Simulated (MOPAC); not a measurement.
# PM7 run of C2H6SSi (SMILES C=CS[SiH3])

Aim: the vertical ionisation energy of C2H6SSi at PM7, from 2 runs. 

The calculation is run with MOPAC 23.2.5.

1 further run of the same task is left out (set aside as unsound or not needed).

## 1. The structure to begin with

The species is C2H6SSi (10 atoms), meant as a singlet with charge 0. As SMILES, `C=CS[SiH3]`. The shape was relaxed beforehand at PM7. This is one conformer, not always the lowest.

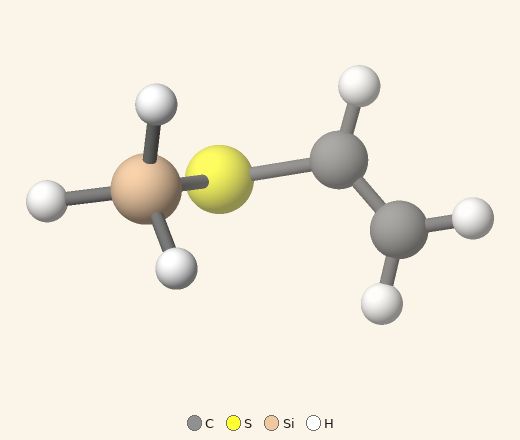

Viewed from a chosen angle; carbon grey, sulfur yellow, silicon light orange, hydrogen white.

## 2. The harmonic vibrations at PM7

job.mop reads:

```
THERMO(200,600,200) FORCE PM7 AUX(PRECISION=6) THREADS=1
C2H6SSi charge 0

C      0.100344 1     1.994876 1     0.105893 1
C     -0.513982 1     0.943806 1     0.640145 1
S     -1.257531 1    -0.344474 1    -0.355086 1
Si     0.297561 1    -1.766228 1    -0.624319 1
H      0.271395 1     2.146654 1    -0.952224 1
H      0.485654 1     2.814689 1     0.701344 1
H     -0.682125 1     0.833007 1     1.712072 1
H     -0.266835 1    -2.873450 1    -1.389411 1
H      0.804337 1    -2.288631 1     0.640443 1
H      1.433366 1    -1.226993 1    -1.364995 1
```

Run with:

```
$ mopac job.mop
```

job.out, shortened:

```text
MOPAC v23.2.5
PM7 CALCULATION RESULTS
[...]
           Empirical Formula: C2 H6 S Si  =    10 atoms
      MOLECULAR POINT GROUP   :   C1
[...]
 DIPOLE           X         Y         Z       TOTAL
 POINT-CHG.    -0.528    -0.441     2.020     2.134
 HYBRID        -0.451    -0.567    -0.700     1.008
 SUM           -0.979    -1.008     1.320     1.928
          GRADIENT NORM =   0.08232
[...]
          ZERO POINT ENERGY      41.996 KCAL/MOL
[...]
 FREQUENCY            52.02         C  1 -- C  2         +34.9% (811.8%)      0.0%
[...]
 FREQUENCY            90.34         Si 4 -- H  8         +27.6% (405.2%)      0.6%
[...]
 FREQUENCY          2393.29         C  1 -- C  2         +45.6% ( 92.5%)     99.8%
[...]
 FREQUENCY          2698.65         C  1 -- H  6         +53.6% ( 75.7%)     98.3%
[...]
 FREQUENCY          2733.79         C  2 -- H  7         +77.6% ( 90.1%)     99.1%
[...]
 FREQUENCY          2805.59         C  1 -- H  5         +41.1% ( 68.4%)     88.2%
[...]
   TEMP. (K)   PARTITION FUNCTION   H.O.F.    ENTHALPY  HEAT CAPACITY ENTROPY
                                   KCAL/MOL   CAL/MOLE    CAL/K/MOL  CAL/K/MOL
 298.00  VIB.     0.4127D+02                  2336.3583    15.7806    15.2328
         ROT.     0.1217D+06                   888.2803     2.9808    26.2496
         INT.     0.5023D+07                  3224.6386    18.7615    41.4824
         TRA.     0.8284D+27                  1480.4672     4.9680    39.4088
         TOT.                       12.324    4705.1058    23.7295    80.8913
 200.00  VIB.     0.1129D+02                  1053.6945    10.3153    10.0861
         ROT.     0.6691D+05                   596.1613     2.9808    25.0610
[...]
           FORCE CONSTANT IN CARTESIAN COORDINATES (Millidynes/A)
    ATOM   CHEMICAL       X               Y               Z
   NUMBER   SYMBOL  FORCE CONSTANT  FORCE CONSTANT  FORCE CONSTANT
      1       C       23.853795        6.338623        2.261766
      2       C       23.167120        5.283660        1.975899
      3       S        1.365417        2.587213        2.704418
      4      Si        4.407933        4.436576        3.874490
      5       H        2.058677        2.894216        0.394144
      6       H        1.899074        3.011437        0.378338
      7       H        1.916143        3.032219        0.401279
      8       H        1.143385        2.126138        0.275397
      9       H        0.868429        1.769847        0.921466
     10       H        2.295737        0.342286        0.921032
[...]
 * JOB ENDED NORMALLY *
[...]
```

It took 0.4 s on 1 thread of Arm Neoverse N1, shared host.

## 3. The doublet cation: the energy at PM7

c2h6ssi.mop reads:

```
PM7 DOUBLET 1SCF DISP CHARGE=1 AUX(PRECISION=9) THREADS=1
energy of C2H6SSi

C      0.100344 1     1.994876 1     0.105893 1
C     -0.513982 1     0.943806 1     0.640145 1
S     -1.257531 1    -0.344474 1    -0.355086 1
Si     0.297561 1    -1.766228 1    -0.624319 1
H      0.271395 1     2.146654 1    -0.952224 1
H      0.485654 1     2.814689 1     0.701344 1
H     -0.682125 1     0.833007 1     1.712072 1
H     -0.266835 1    -2.873450 1    -1.389411 1
H      0.804337 1    -2.288631 1     0.640443 1
H      1.433366 1    -1.226993 1    -1.364995 1
```

Run with:

```
$ mopac c2h6ssi.mop
```

c2h6ssi.out, shortened:

```text
MOPAC v23.2.5
PM7 CALCULATION RESULTS
[...]
           Empirical Formula: C2 H6 S Si  =    10 atoms
      MOLECULAR POINT GROUP   :   C1
[...]
     SCF FIELD WAS ACHIEVED
[...]
                              SUM =        215.14296 KCAL/MOL = FINAL HEAT OF FORMATION
          TOTAL ENERGY            =       -595.56614 EV
          ELECTRONIC ENERGY       =      -1902.02878 EV
          CORE-CORE REPULSION     =       1306.46265 EV
          COSMO AREA              =        135.00 SQUARE ANGSTROMS
          COSMO VOLUME            =        128.27 CUBIC ANGSTROMS
          IONIZATION POTENTIAL    =         15.301096 EV
          ALPHA SOMO LUMO (EV)    =        -15.507 -6.656
          BETA  SOMO LUMO (EV)    =        -15.301 -8.424
          NO. OF ALPHA ELECTRONS  =         12
          NO. OF BETA  ELECTRONS  =         11
          MOLECULAR WEIGHT        =         90.2149         POINT GROUP:  C1
[...]
              NET ATOMIC CHARGES AND DIPOLE CONTRIBUTIONS
  ATOM NO.   TYPE          CHARGE      No. of ELECS.   s-Pop       p-Pop       d-Pop
    1          C          -0.099320        4.0993     1.11636     2.98296
    2          C          -0.392838        4.3928     1.10870     3.28414
    3          S           0.595478        5.4045     1.85058     3.41734     0.13660
    4         Si           0.062323        3.9377     0.92579     2.90069     0.11120
    5          H           0.168610        0.8314     0.83139
    6          H           0.197745        0.8023     0.80226
    7          H           0.224644        0.7754     0.77536
    8          H           0.084547        0.9155     0.91545
    9          H           0.081760        0.9182     0.91824
   10          H           0.077052        0.9229     0.92295
 DIPOLE           X         Y         Z       TOTAL
 POINT-CHG.    -0.046    -0.074    -0.439     0.447
 HYBRID        -0.100     0.747     0.392     0.849
 SUM           -0.146     0.673    -0.047     0.690
[...]
                    (S**2)  =    0.769500
[...]
 * JOB ENDED NORMALLY *
[...]
```

Run time: 0.04 s. Hardware: 1 thread of Arm Neoverse N1, shared host.

## 4. Outcome

Level: PM7.

| quantity | value |
| --- | --- |
| run 2, PM7: heat of formation | 12.3 kcal/mol |
| run 2, PM7: lowest harmonic wavenumber | 52 cm⁻¹ |
| run 2, PM7: highest harmonic wavenumber | 2806 cm⁻¹ |
| run 2, PM7: zero-point energy | 175.7 kJ/mol |
| doublet cation: total energy | -21.88665 Eh |
| doublet cation: HOMO energy (over α and β) | -15.30 eV |
| doublet cation: LUMO energy (over α and β) | -8.42 eV |
| doublet cation: dispersion energy | -1.43 kJ/mol |
| doublet cation: heat of formation | 215.1 kcal/mol |
| doublet cation: ⟨S²⟩ | 0.769 |
| vertical ionisation energy (to the doublet cation) | 8.795 eV |

Removing an electron at fixed nuclei costs 8.80 eV (203 kcal/mol). All 24 modes (run 2, PM7) are real, so the shape is a minimum at this level.
